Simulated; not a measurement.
# Atoms in BiH₃

BiH₃ in the orthorhombic space group Pmma, a = 8.296 Å, b = 4.167 Å and c = 4.607 Å. The picture shows the structure after relaxing cell and atoms with PBEsol.

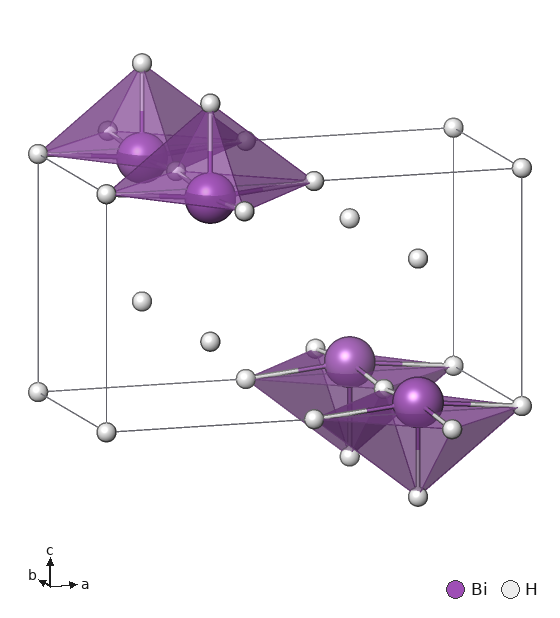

The Bi atoms sit inside the shaded polyhedra. The frame is the conventional cell. Atoms beyond the cell are drawn where they complete the neighbours of those inside.

Each Bi has five H neighbours, one at 1.83 Å and four at 2.08–2.09 Å, at the corners of a distorted square pyramid. The BiH₅ square pyramids share corners with one another. The bonds drawn link the atoms into layers; none run from one layer to the next.

With 2 formula units in a cell of 159.2 Å³ the density is 4.42 g/cm³. This arrangement was built for the calculation; it isn't taken from a measured crystal.

Measured cost: 11 s on 4 threads of Arm Neoverse V2, shared host (cell relaxation, PBEsol, BiH3, 8 atoms, k-mesh 4×8×8, cutoff 420 eV).
